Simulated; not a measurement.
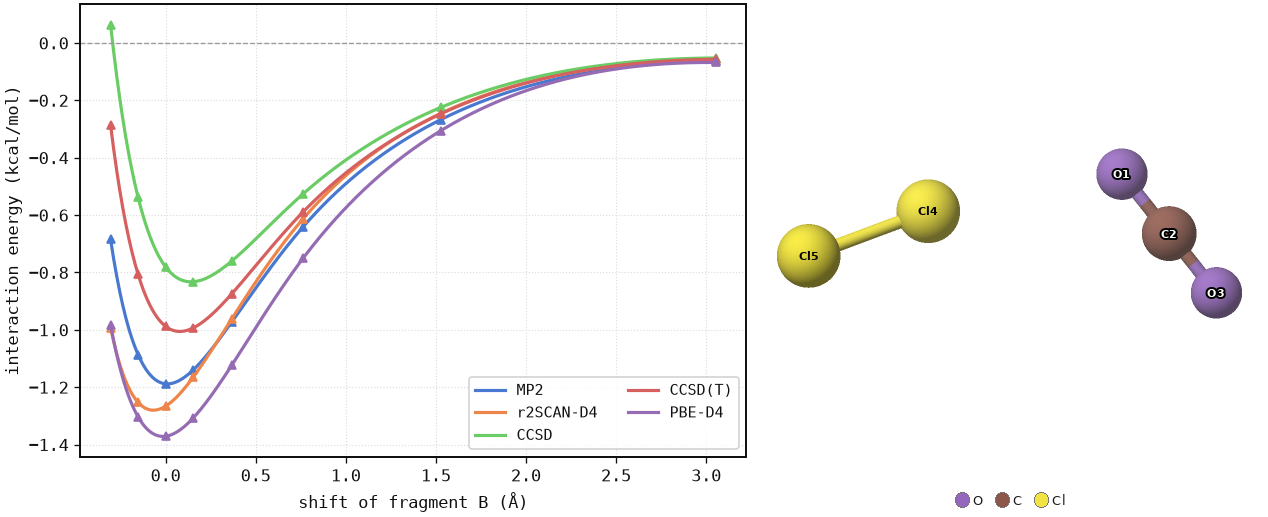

Interaction curve of the pair CO₂ (A) and Cl₂ (B), SMILES O=C=O.ClCl, from the arrangement drawn (closest contact, H···H pairs aside, O1···Cl4 3.05 Å; others can bind more strongly), without the energy that it costs to deform the partners. Def2-TZVPPD, cores frozen in correlated methods. Fragment B of a pair is moved rigidly from the minimum (PBE0-D4/def2-TZVP) along the line between the fragments' mean atom positions; interaction energies with counterpoise. Splines pass through the computed points, which are marked.

Order the curves at −0.31 Å, where they differ most.

r2SCAN-D4 −0.99, PBE-D4 −0.98, MP2 −0.69, CCSD(T) −0.29, CCSD 0.06 kcal/mol, from lowest to highest.

Give the values at the computed points.

In kcal/mol:
```
shift of fragment B (Å)    MP2  r2SCAN-D4   CCSD  CCSD(T)  PBE-D4
                  −0.31  −0.69      −0.99   0.06    −0.29   −0.98
                  −0.15  −1.09      −1.25  −0.54    −0.81   −1.30
                   0.00  −1.19      −1.27  −0.78    −0.99   −1.37
                   0.15  −1.14      −1.17  −0.83    −0.99   −1.31
                   0.37  −0.97      −0.96  −0.76    −0.87   −1.12
                   0.76  −0.64      −0.61  −0.53    −0.59   −0.75
                   1.53  −0.27      −0.25  −0.22    −0.25   −0.31
                   3.05  −0.06      −0.06  −0.05    −0.06   −0.07
```

Time and hardware: 189 of the runs behind this (inputs of 2 to 5 atoms) needed 0.1 to 66 s of wall time each (median 2 s), on 4 threads of Intel Xeon Platinum 8259CL. Of these: PBE-D4/def2-TZVPPD (24 runs), 1 to 2.1 s each; CCSD(T)/def2-TZVPPD (24 runs), 15 to 66 s each. This isn't a like-for-like benchmark. The hosts were shared, so the times are rough. The program was a development build.
